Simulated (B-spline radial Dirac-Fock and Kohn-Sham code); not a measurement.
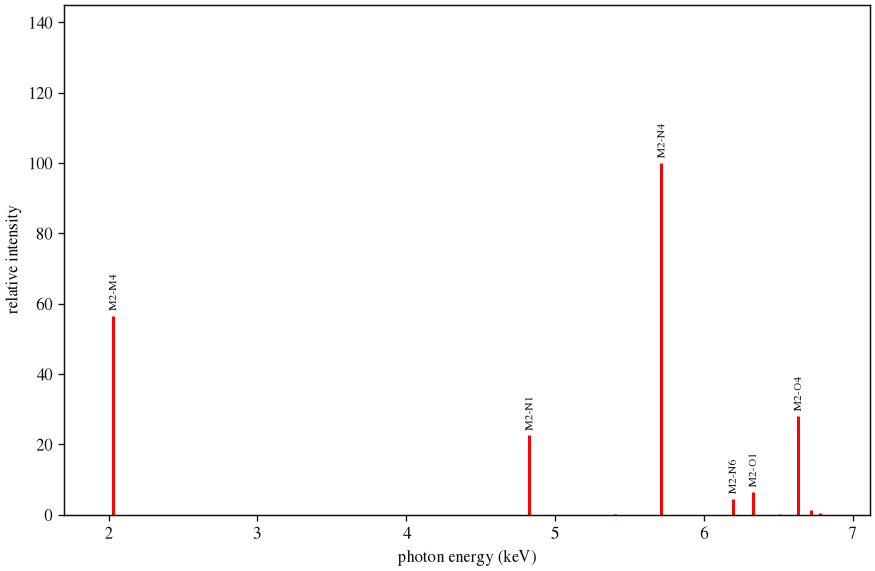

X-ray emission lines that fill an M2 (3p1/2) hole, as sticks. Multiplet splitting by the open shell is left out. System: fermium in charge state +1 (Fm⁺) ([Rn] 5f12 7s1). Computed with a B-spline radial code: independent-particle rates on relativistic LDA orbitals of the hole state (multipoles to L = 3), energies from Dirac–Fock ΔSCF. Widths ruled by Coster–Kronig decay come out up to twice the measured ones in this model.

The strongest line is M2-N4 at 5.7137 keV with 45.4 % of the photons, then M2-M4 at 2.0306 keV (26 %), M2-O4 at 6.6309 keV (13 %), M2-N1 at 4.8265 keV (10 %), M2-O1 at 6.3280 keV (2.9 %). The hole has a width of 16.8 eV and a fluorescence yield of 0.0122.
